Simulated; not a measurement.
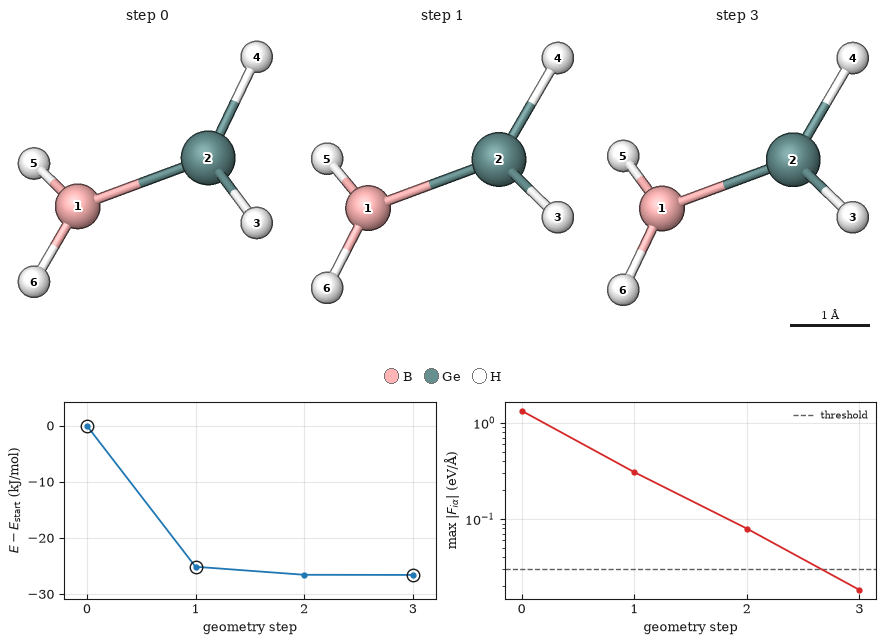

Frames of a relaxation of BGeH4 (multiplicity 2), marked on the history of the run. Style: ball-and-stick. Shown from a free direction.

Method: UKS PBE-D4/def2-SVP. Set-up: force threshold 0.03 eV/Å; at most 250 steps.

Describe the path.

The largest moves after the best rigid fit, 0.12 Å, are those of H5 and H6. Largest moves by element: H 0.12 Å, B 0.09 Å, Ge 0.07 Å. Some distances before and after: B1–H5 1.150 → 1.214 Å, Ge2–H3 1.510 → 1.552 Å, B1–Ge2 1.973 → 1.986 Å. Among the angles between lasting bonds that change: H3–Ge2–H4 121.9° → 109.2°, H5–B1–H6 109.7° → 122.4°, B1–Ge2–H3 119.1° → 125.4°. Over 3 geometry steps the energy falls by 26.6 kJ/mol. Largest force component: 1.3 eV/Å at the start, 0.018 eV/Å at the end. From step 0 to 1: H atoms move most (0.11 Å), energy −25.1 kJ/mol. From step 1 to 3: H atoms move most (0.04 Å), energy −1.46 kJ/mol.

| step | E − E(0), kJ/mol | largest force component, eV/Å |
| --- | --- | --- |
| 0 | 0.00 | 1.3399 |
| 1 | -25.13 | 0.3084 |
| 2 | -26.56 | 0.0799 |
| 3 | -26.59 | 0.0184 |

Time and hardware: the run behind this (6 atoms in its input) needed 11 s (wall time) on 2 threads of Intel Xeon at 2.5 GHz. Command: `dft run in.yaml --threads 2 --pin off --events-out ev --progress --plain --max-ram 4352MiB`. The host was shared, so the time is rough. The program was a development build.
